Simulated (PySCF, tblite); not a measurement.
# C7H18As+: geometry, infrared bands and NMR shifts

What infrared bands and NMR shifts should C7H18As+ (`CC(C)C[As+](C)(C)C`) show?

Programs: tblite 0.8.0 and PySCF 2.14.0, with density-fitted response routines of our own. Each step states its level of theory. These are calculated values for one molecule in the gas phase, unless marked as measured. Atoms are numbered from 0 throughout.

## 1. The molecule as given

26 atoms, charge 1, multiplicity 1; geometry from: force field or distance geometry start.

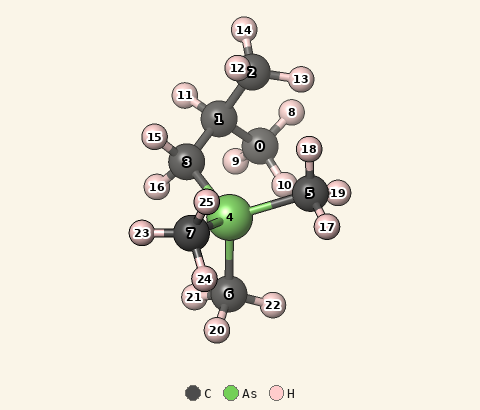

As it starts; carbon dark grey, arsenic green, hydrogen pink, atoms numbered; sticks join atoms by distance.

## 2. Optimising the geometry with GFN2-xTB

What the job is given:

```
{"job": {"kind": "relax", "xc": "GFN2-xTB", "basis": "xTB"}, "charge": 1, "multiplicity": 1}
C      2.238800    -0.433900     0.792600
C      1.714600    -0.441300    -0.642100
C      2.015100     0.878500    -1.252200
C      0.344400    -0.949500    -0.794700
As    -1.097900    -0.072300     0.116600
C     -0.783100     1.817000     0.578300
C     -1.563800    -1.135700     1.696600
C     -2.768700    -0.011100    -0.955100
H      3.139200     0.210100     0.866400
H      2.584200    -1.446900     1.126300
H      1.482100    -0.107300     1.532600
H      2.387900    -1.191700    -1.153500
H      1.251600     1.166400    -1.987300
H      2.166600     1.658100    -0.459000
H      2.984300     0.809500    -1.767900
H      0.133800    -1.025400    -1.882100
H      0.366900    -2.030800    -0.477000
H     -1.747800     2.222900     0.963000
H     -0.479500     2.376500    -0.331400
H      0.001400     1.867200     1.354200
H     -2.686100    -1.271800     1.755500
H     -1.169900    -2.174600     1.657800
H     -1.206300    -0.665800     2.663300
H     -2.911700    -0.934700    -1.575300
H     -3.606300     0.013900    -0.222400
H     -2.811100     0.895600    -1.589900
```

Run with:

```bash
OMP_NUM_THREADS=1 python probes_run.py task.json out
```

One launch serves the whole session: the jobs run in the order shown.

Output:

```text
step      E/eV     max force
  0    -710.04411    2.910
  1    -710.33552    0.596
  2    -710.40334    0.462
  3    -710.43684    0.358
  4    -710.46743    0.419
  5    -710.48833    0.402
  6    -710.50309    0.224
  7    -710.51325    0.198
  8    -710.52254    0.284
  9    -710.53257    0.312
 10    -710.54132    0.187
 11    -710.54789    0.167
 12    -710.55425    0.239
 13    -710.56261    0.388
 14    -710.57344    0.418
 15    -710.58551    0.264
 16    -710.59745    0.267
 17    -710.60972    0.296
 18    -710.62213    0.401
 19    -710.63176    0.295
 20    -710.63791    0.168
 21    -710.64235    0.160
 22    -710.64655    0.225
 23    -710.65085    0.234
 24    -710.65454    0.125
 25    -710.65732    0.115
 26    -710.65963    0.138
 27    -710.66186    0.179
 28    -710.66408    0.143
 29    -710.66654    0.163
 30    -710.66959    0.167
 31    -710.67329    0.179
 32    -710.67725    0.196
 33    -710.68094    0.144
 34    -710.68424    0.191
 35    -710.68730    0.153
 36    -710.69008    0.151
 37    -710.69257    0.117
 38    -710.69501    0.139
 39    -710.69760    0.148
 40    -710.69956    0.138
 41    -710.70207    0.134
 42    -710.70385    0.086
 43    -710.70605    0.113
 44    -710.70751    0.105
 45    -710.71033    0.118
 46    -710.71273    0.113
 47    -710.71525    0.111
 48    -710.71750    0.109
 49    -710.72000    0.124
 50    -710.72256    0.114
 51    -710.72487    0.094
 52    -710.72681    0.100
 53    -710.72860    0.110
 54    -710.72991    0.140
 55    -710.73168    0.096
 56    -710.73313    0.061
 57    -710.73531    0.086
 58    -710.73629    0.096
 59    -710.73832    0.074
 60    -710.73952    0.083
 61    -710.74085    0.082
 62    -710.74249    0.099
 63    -710.74454    0.122
 64    -710.74653    0.087
 65    -710.74819    0.083
 66    -710.74951    0.072
 67    -710.75058    0.067
 68    -710.75185    0.064
 69    -710.75296    0.058
 70    -710.75388    0.053
 71    -710.75463    0.055
 72    -710.75528    0.046
 73    -710.75581    0.041
 74    -710.75633    0.054
 75    -710.75696    0.060
 76    -710.75780    0.067
 77    -710.75879    0.083
 78    -710.75993    0.094
 79    -710.76126    0.092
 80    -710.76267    0.130
 81    -710.76418    0.122
 82    -710.76566    0.081
 83    -710.76745    0.074
 84    -710.76836    0.107
 85    -710.77005    0.123
 86    -710.77118    0.081
 87    -710.77192    0.052
 88    -710.77227    0.043
 89    -710.77255    0.052
 90    -710.77284    0.052
 91    -710.77309    0.037
 92    -710.77325    0.032
 93    -710.77338    0.032
 94    -710.77352    0.038
 95    -710.77375    0.051
 96    -710.77404    0.052
 97    -710.77428    0.035
 98    -710.77445    0.035
 99    -710.77459    0.026
100    -710.77475    0.036
101    -710.77493    0.035
102    -710.77512    0.028
103    -710.77527    0.027
104    -710.77540    0.024
105    -710.77553    0.025
106    -710.77568    0.026
107    -710.77586    0.026
108    -710.77603    0.025
109    -710.77619    0.028
110    -710.77634    0.025
111    -710.77647    0.022
112    -710.77658    0.020
113    -710.77666    0.020
114    -710.77673    0.018
115    -710.77679    0.016
116    -710.77686    0.016
117    -710.77689    0.012
118    -710.77691    0.008
```

Hardware: 1 thread of Intel Xeon at 2.50GHz, shared host.

Step by step: (not every step is listed)

```csv
step,energy from step 0 (eV),largest force (eV/Å)
0,0.0000,2.9104
1,-0.2914,0.5962
2,-0.3592,0.4620
3,-0.3927,0.3576
4,-0.4233,0.4190
5,-0.4442,0.4017
6,-0.4590,0.2239
7,-0.4691,0.1983
8,-0.4784,0.2841
18,-0.5780,0.4014
28,-0.6200,0.1432
38,-0.6509,0.1389
48,-0.6734,0.1092
58,-0.6922,0.0956
68,-0.7077,0.0635
78,-0.7158,0.0937
88,-0.7282,0.0429
98,-0.7303,0.0352
108,-0.7319,0.0251
113,-0.7325,0.0202
114,-0.7326,0.0181
115,-0.7327,0.0164
116,-0.7328,0.0156
117,-0.7328,0.0119
118,-0.7328,0.0084
```

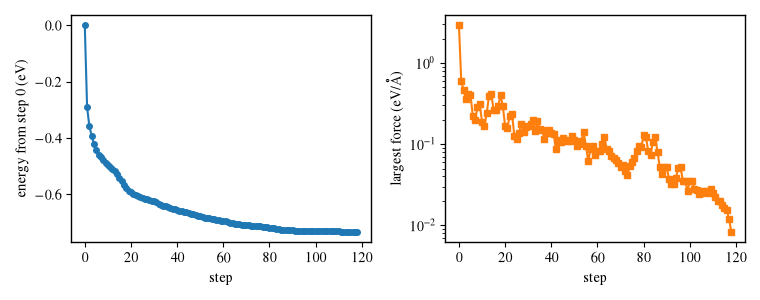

Energy and force, step by step.

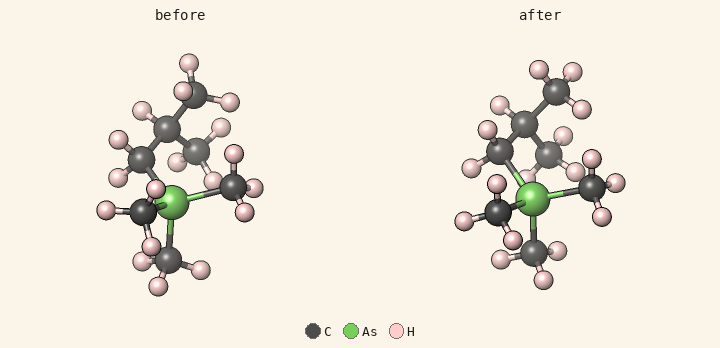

The geometry before (left) and after (right).

Close pairs (by a distance rule), those that changed most:

```
  bond  before (Å)  after (Å)  change (Å)
As4–C7       1.986      1.928      -0.058
 C1–C3       1.469      1.527      +0.057
C3–As4       1.918      1.962      +0.043
C6–H22       1.133      1.090      -0.042
 C1–C2       1.485      1.525      +0.040
C6–H20       1.132      1.093      -0.039
C1–H11       1.130      1.095      -0.035
C2–H13       1.122      1.091      -0.031
```

The final coordinates are the input of the step that follows.

## 3. Harmonic vibrations with GFN2-xTB

What the job is given:

```
{"job": {"kind": "ir", "xc": "GFN2-xTB", "basis": "xTB"}, "charge": 1, "multiplicity": 1}
C      2.060413    -0.633906     0.791596
C      1.787218    -0.476373    -0.699324
C      2.124212     0.934939    -1.167962
C      0.333221    -0.821522    -1.011892
As    -1.043919    -0.026186     0.136454
C     -0.966673     1.864198     0.563336
C     -1.306007    -1.011699     1.782240
C     -2.677142    -0.247726    -0.864574
H      3.117671    -0.497085     1.001878
H      1.769847    -1.627210     1.135756
H      1.499708     0.123239     1.351888
H      2.417756    -1.181842    -1.251180
H      1.945395     1.041032    -2.235892
H      1.521447     1.670805    -0.633080
H      3.172143     1.152324    -0.980147
H      0.078356    -0.533583    -2.038630
H      0.161971    -1.902060    -0.914815
H     -1.898581     2.122708     1.073325
H     -0.890618     2.449967    -0.355048
H     -0.126394     2.097499     1.218833
H     -2.262067    -0.707526     2.215185
H     -1.342225    -2.080715     1.560786
H     -0.510232    -0.820897     2.502907
H     -2.839654    -1.301643    -1.098683
H     -3.518686     0.117608    -0.272632
H     -2.628203     0.318269    -1.797050
```

Output:

```text
mode    cm-1     km/mol
  1      56.3      0.03
  2      95.4      0.09
  3     124.2      0.08
  4     137.8      0.15
  5     151.4      0.05
  6     153.5      1.12
  7     165.4      1.78
  8     179.1      1.75
  9     187.7      0.84
 10     198.8      0.10
 11     207.3      1.24
 12     229.9      0.49
 13     286.2      0.03
 14     362.5      0.41
 15     383.5      0.67
 16     475.6      3.49
 17     578.0      7.06
 18     616.5     10.21
 19     619.9     24.62
 20     628.9     24.17
 21     726.0      0.01
 22     730.5      0.34
 23     772.1     36.85
 24     802.3     76.50
 25     836.6    133.15
 26     842.6     55.42
 27     846.7     31.74
 28     863.4      0.72
 29     948.8      1.42
 30     980.2      3.34
 31     992.9      0.11
 32    1044.9      5.64
 33    1081.2      1.59
 34    1181.2      6.06
 35    1193.3      7.93
 36    1214.1      3.98
 37    1289.4     19.03
 38    1296.1     17.73
 39    1303.5      2.28
 40    1307.2     18.28
 41    1316.6      0.70
 42    1391.0      1.23
 43    1393.4      1.18
 44    1397.2      2.03
 45    1398.6     11.58
 46    1401.7      3.91
 47    1405.0     16.69
 48    1409.6      9.33
 49    1411.4     14.06
 50    1417.9      3.54
 51    1463.6      1.27
 52    1479.3      4.08
 53    1481.1      7.21
 54    1494.1     14.45
 55    2877.2     11.87
 56    2901.4      9.94
 57    2927.6     30.10
 58    2943.0     18.56
 59    2944.2     18.59
 60    2951.4      1.06
 61    2955.8      0.04
 62    2961.4      0.16
 63    2961.6      1.64
 64    2964.8      1.77
 65    2966.1      4.39
 66    2973.0      2.33
 67    2980.2      1.88
 68    2997.1     36.79
 69    3000.6     27.23
 70    3036.9     17.77
 71    3057.1      1.24
 72    3060.7     13.91
```

The strongest bands and the atoms that carry them (share of the mass-weighted mode):

| cm⁻¹ | km/mol | atoms |
| --- | --- | --- |
| 772 | 36.9 | H24 25 %, H17 14 %, H19 11 % |
| 802 | 76.5 | C3 18 %, H15 13 %, H16 13 % |
| 837 | 133.2 | H21 16 %, H20 16 %, H17 15 %, H18 13 % |
| 843 | 55.4 | H19 19 %, H24 14 %, H22 12 %, H18 10 % |
| 847 | 31.7 | H25 20 %, H23 16 %, H22 16 %, C7 11 % |
| 2928 | 30.1 | H10 83 % |
| 2997 | 36.8 | H13 85 % |
| 3001 | 27.2 | H9 86 % |

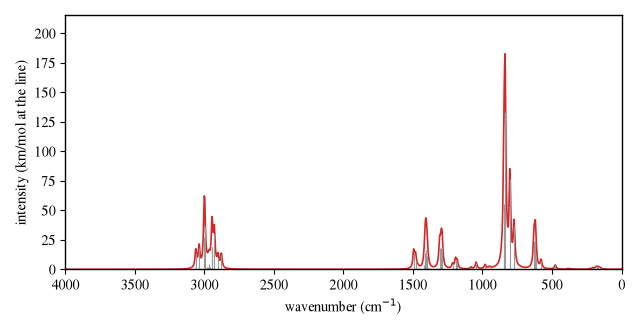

The infrared spectrum from these modes, unscaled. Lines are broadened to a width of 14 cm⁻¹ (Lorentzian).

## 4. Chemical shifts: PBE0/pcSseg-1

Same as in step 3 but for these lines:

```diff
@@ -1,2 +1,2 @@
-{"job": {"kind": "ir", "xc": "GFN2-xTB", "basis": "xTB"}, "charge": 1, "multiplicity": 1}
+{"job": {"kind": "nmr", "xc": "PBE0", "basis": "pcSseg-1"}, "charge": 1, "multiplicity": 1}
 C      2.060413    -0.633906     0.791596
```

Level: GIAO PBE0/pcSseg-1 NMR shielding, non-relativistic, gas phase.

Output:

```text
coarse grid: 88088 points
cycle   1  E = -2512.2535946976  dE = -1.046e-01  |g| = 9.145e-01  |ddm| = 4.303e+00
cycle   2  E = -2512.2257022245  dE =  2.789e-02  |g| = 9.234e-01  |ddm| = 1.239e+00
cycle   3  E = -2512.3446637759  dE = -1.190e-01  |g| = 9.218e-02  |ddm| = 7.611e-01
cycle   4  E = -2512.3458395164  dE = -1.176e-03  |g| = 2.363e-02  |ddm| = 9.060e-02
cycle   5  E = -2512.3459685365  dE = -1.290e-04  |g| = 3.037e-03  |ddm| = 2.038e-02
cycle   6  E = -2512.3459705472  dE = -2.011e-06  |g| = 8.025e-04  |ddm| = 3.277e-03
final grid: 188232 points
cycle   7  E = -2512.3459649011  dE = -1.184e-07  |g| = 8.943e-04  |ddm| = 3.323e-03
cycle   8  E = -2512.3459647661  dE =  1.350e-07  |g| = 1.183e-03  |ddm| = 2.103e-03
cycle   9  E = -2512.3459651077  dE = -3.416e-07  |g| = 8.498e-05  |ddm| = 1.141e-03
cycle  10  E = -2512.3459651096  dE = -1.819e-09  |g| = 2.089e-05  |ddm| = 1.022e-04
cycle  11  E = -2512.3459651096  dE = -7.321e-11  |g| = 3.492e-06  |ddm| = 1.860e-05
converged SCF energy = -2512.3459651096

GIAO shielding tensors (ppm)
atom      isotropic    diamagn.    paramagn.     s11        s22        s33       span
  0 C      157.805     253.725     -95.920    144.201    151.633    177.581     33.381
  1 C      156.943     250.558     -93.616    152.955    153.998    163.874     10.919
  2 C      160.759     250.720     -89.960    145.411    152.236    184.631     39.221
  3 C      136.447     255.169    -118.722    105.561    142.332    161.447     55.887
  4 As    1249.753    2883.236   -1633.483   1188.683   1269.542   1291.033    102.350
  5 C      169.545     251.948     -82.402    156.351    163.898    188.387     32.037
  6 C      169.150     251.189     -82.039    156.782    159.519    191.150     34.367
  7 C      173.161     249.620     -76.459    160.421    166.567    192.495     32.075
  8 H       29.692      30.484      -0.792     24.914     26.539     37.622     12.708
  9 H       30.275      33.062      -2.787     25.853     28.946     36.026     10.173
 10 H       31.342      35.088      -3.746     27.221     33.076     33.729      6.508
 11 H       29.233      31.653      -2.420     24.959     26.074     36.667     11.708
 12 H       30.271      30.885      -0.613     26.131     27.282     37.402     11.271
 13 H       31.075      33.502      -2.427     25.642     32.950     34.633      8.991
 14 H       29.982      29.633       0.349     25.279     26.768     37.899     12.620
 15 H       29.019      34.403      -5.385     22.978     29.133     34.945     11.967
 16 H       28.776      34.112      -5.335     23.214     28.346     34.769     11.554
 17 H       29.656      29.296       0.360     23.891     26.616     38.461     14.570
 18 H       29.452      30.584      -1.132     24.732     26.275     37.349     12.617
 19 H       29.326      30.915      -1.588     23.933     27.339     36.707     12.773
 20 H       29.730      29.103       0.627     24.000     26.549     38.641     14.641
 21 H       29.620      30.377      -0.757     24.689     26.244     37.925     13.236
 22 H       29.393      30.871      -1.478     23.781     27.686     36.711     12.930
 23 H       29.770      29.391       0.379     24.225     26.629     38.457     14.232
 24 H       29.969      28.503       1.466     24.315     26.627     38.965     14.651
 25 H       29.813      29.652       0.161     24.181     26.849     38.409     14.228
```

Wall time 3.2 min (1 thread of Intel Xeon at 2.50GHz, shared host); peak memory 1.2 GiB.

Shifts follow as δ = σ(reference) − σ, with reference shieldings (ppm) from runs at the same level and on the same kind of geometry: 1H TMS 31.72, 13C TMS 186.9, 75As AsH3 1989. The references are single molecules in the gas phase. Shifts against hydride references such as AlH4− lie on their own scale. Atoms listed in one row are averaged.

```csv
atoms,environment,σ (ppm),δ (ppm)
C3,sp3 CH2 bonded to As,136.4,50.5
C1,sp3 CH,156.9,30.0
"C0, C2",methyl carbon,159.3,27.6
"C5, C6, C7",methyl carbon bonded to As,170.6,16.3
"H15, H16",hydrogen on an sp3 CH2 bonded to As,28.90,2.82
H11,hydrogen on an sp3 CH,29.23,2.48
"H17, H18, H19, H20, H21 and 4 more",hydrogen on a methyl carbon bonded to As,29.64,2.08
"H8, H9, H10, H12, H13, H14",hydrogen on a methyl carbon,30.44,1.28
As4,arsenic bonded to 4 C,1250,739
```

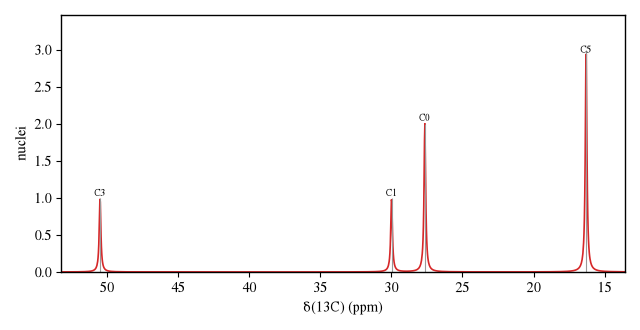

13C lines at the computed shifts, without couplings. Lines are broadened to a width of 0.14 ppm (Lorentzian).

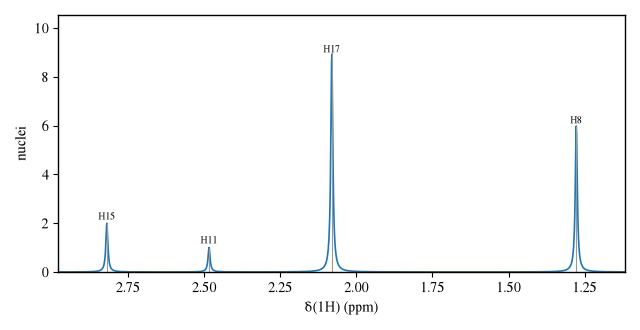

1H lines at the computed shifts, without couplings. Lines are broadened to a width of 0.01 ppm (Lorentzian).

The run also stored atomic charges by several schemes (e):

```
     atoms  Mulliken    IAO  Hirshfeld  ESP fit
    C0, C2     -0.23  -0.42      -0.11    -0.59
        C1     -0.36  -0.09      -0.01     0.48
        C3     -0.27  -0.43      -0.08    -0.58
       As4      0.10   1.15       0.55     0.90
C5, C6, C7     -0.34  -0.62      -0.13    -0.65
```

Hirshfeld charges:

C0 -0.11; C1 -0.01; C2 -0.11; C3 -0.08; As4 0.55; C5 -0.13; C6 -0.13; C7 -0.14; H8 0.06; H9 0.05; H10 0.03; H11 0.06; H12 0.05; H13 0.03; H14 0.06; H15 0.06; H16 0.07; H17 0.08; H18 0.08; H19 0.07; H20 0.07; H21 0.07; H22 0.07; H23 0.07; H24 0.07; H25 0.07

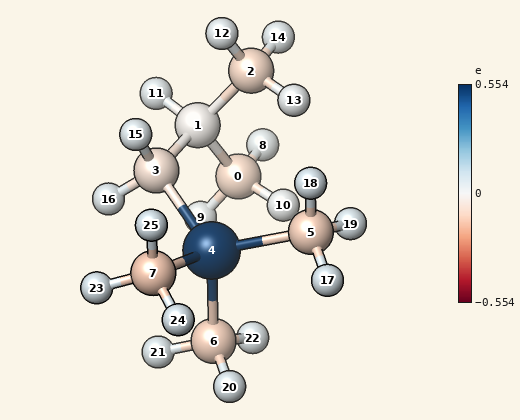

Hirshfeld charges, as colours on the atoms.

Mayer bond orders: C0–C1 1.02, C1–C2 1.03, C1–C3 1.01, C3–As4 0.98, As4–C5 1.04, As4–C6 1.05, As4–C7 1.09.

## 5. Summary of results

| quantity | value |
| --- | --- |
| strongest single infrared mode (GFN2-xTB) | 837 cm⁻¹, 133 km/mol |
| zero-point energy (GFN2-xTB) | 142.1 kcal/mol |
| 13C shifts against TMS (PBE0/pcSseg-1) | 50.5, 30.0, 27.6, 16.3 ppm |
| 1H shifts against TMS (PBE0/pcSseg-1) | 2.82, 2.48, 2.08, 1.28 ppm |
| 75As shifts against AsH3 (PBE0/pcSseg-1) | 739 ppm |

What this shows: The optimisation took 118 steps and gained 0.733 eV; among the bonded pairs, As4–C7 (with another pair as far) changed most, from 1.986 to 1.928 Å. All 72 modes are real, so the xTB geometry is a minimum. The strongest single mode, at 837 cm⁻¹, has its largest shares on H21, H20, H17 and H18 (the list is cut at 4 atoms). GFN2-xTB is a fitted tight-binding method: band positions and strengths are rough. Its intensities can rank the bands wrongly. At PBE0/pcSseg-1: The largest span, 102 ppm, is at As4, where the paramagnetic term is -1633 ppm. Spin-orbit coupling is left out, which matters for shieldings and couplings at and beside the heavy atoms.
